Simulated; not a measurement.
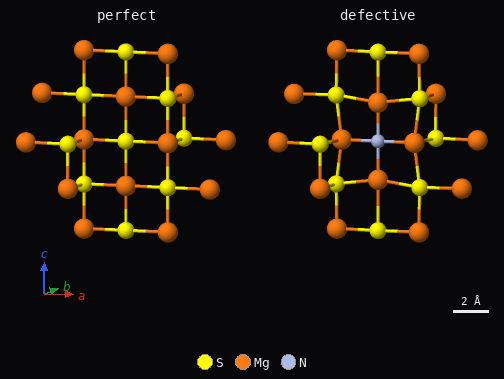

Left: perfect MgS. Right: the same region with one point defect, after relaxing the atoms in a supercell of 64 sites. Style: ball-and-stick. Shown: the atoms within 6.0 Å of one point, in a slice 3.4 Å thick across the line of sight, slightly off an axis.

Computed with DFT, PBEsol, PAW, plane waves. Settings: plane-wave cutoff 420 eV; k-point mesh 1 × 1 × 1; mesh shifted by (0.25, 0.25, 0.25); no spin polarisation. Fermi-Dirac smearing of 0.01 eV. A uniform background neutralises the charged cell. The axes drawn are those of the host's conventional cell.

**What kind of defect was made?**

A sulfur atom is replaced by nitrogen.

The charge state of the cell is −1.

**What does the relaxation do around it?**

In the host the S atom has 6 Mg at 2.59 Å; the N atom ends with 6 Mg at 2.24 to 2.25 Å. Of the host's atoms, a magnesium atom moves furthest from its site, by 0.35 Å.

Limits of the set-up: the cell is charged, on a uniform background, and energies carry no finite-size correction.

Cost: a run of the PBEsol relaxation behind this (64 atoms in its input) took 3.5 s of wall time on one NVIDIA GB200 GPU, with 8 threads of Arm Neoverse V2. The machine was shared, so the time is rough. The program was a development build.
